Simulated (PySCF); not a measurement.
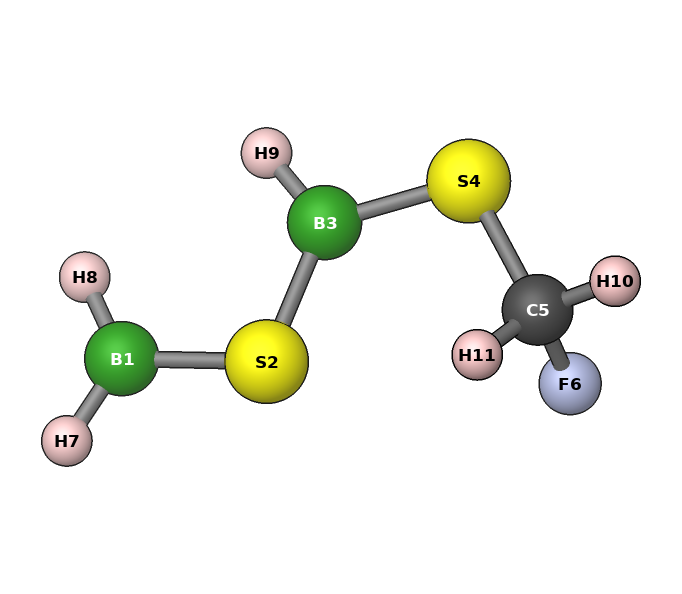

The computed structure is the end point of a GFN2-xTB optimisation. No frequency run is at hand to confirm it as a minimum. Method: B3LYP/pcJ-1 indirect spin-spin coupling, non-relativistic, gas phase (PySCF 2.14.0). Isotopes: 11B, 13C, 19F, 1H, 33S.

Give the spin–spin coupling constants of these pairs, with the number of bonds between them: S2/B3, C5/F6, S4/F6, F6/H10, B1/S4, B3/H8.

```
   pair  bonds apart  J (Hz)
 S2, B3            1    −8.3
 C5, F6            1  −291.0
 S4, F6            2    19.8
F6, H10            2    53.3
 B1, S4            3     1.7
 B3, H8            3    10.3
```

Density functionals are unreliable for couplings to fluorine, so those rows may be far off.

The geometry is semi-empirical. Around B such bond lengths and angles can be off by a tenth of an ångström or more and by several degrees, and values that hang on the shape move with them.

Time and hardware: the B3LYP/pcJ-1 indirect spin-spin coupling run behind this (11 atoms in its input) took 45 s (wall time) on one thread of Arm Neoverse V1, with a peak memory of 0.89 GiB. The host was shared with other jobs.
